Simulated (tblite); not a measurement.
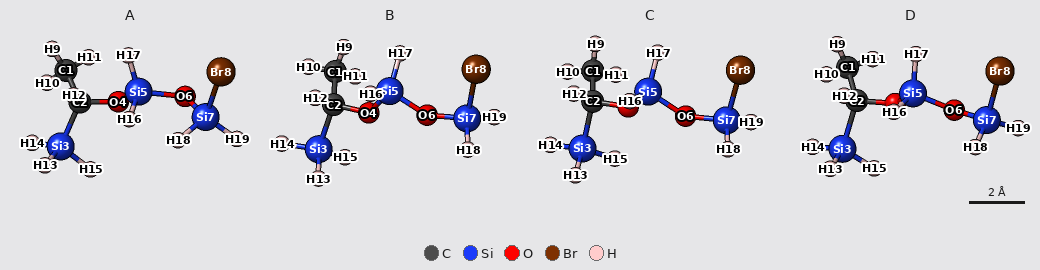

4 geometries from one relaxation of C2H11BrO2Si3, in shuffled order. Style: ball-and-stick. Shown at a tilt.

Computed with GFN2-xTB geometry optimisation, gas phase (tblite 0.8.0). 

Q: Order the frames from highest to lowest energy.

A: A, D, C, B. They are steps 0, 24, 51, 126, at +1.498 eV, +0.228 eV, +0.061 eV relative to the last. After 126 geometry steps the energy has fallen by 1.498 eV. The largest move after the best rigid fit is that of H16, 1.29 Å. By element the largest moves are H 1.29 Å, O 1.17 Å, Si 0.48 Å, C 0.34 Å, Br 0.30 Å. Some distances before and after: O6–Si7 1.725 → 1.598 Å, O4–Si5 1.719 → 1.604 Å, Si5–O6 1.714 → 1.622 Å, C2–Si3 1.837 → 1.913 Å. Among the angles between lasting bonds that change: Si5–O6–Si7 111.6° → 146.4°, C2–O4–Si5 112.2° → 126.7°, H18–Si7–H19 110.4° → 118.1°. Groups turn about O6–Si7 by about 90°, C1–C2 by about 55°, C2–Si3 by about 50°.

Run time: the GFN2-xTB geometry optimisation behind this (19 atoms in its input) took 2.5 s of wall time on one thread of Arm Neoverse N1, with a peak memory of 0.18 GiB. The host was shared, so the time is rough.
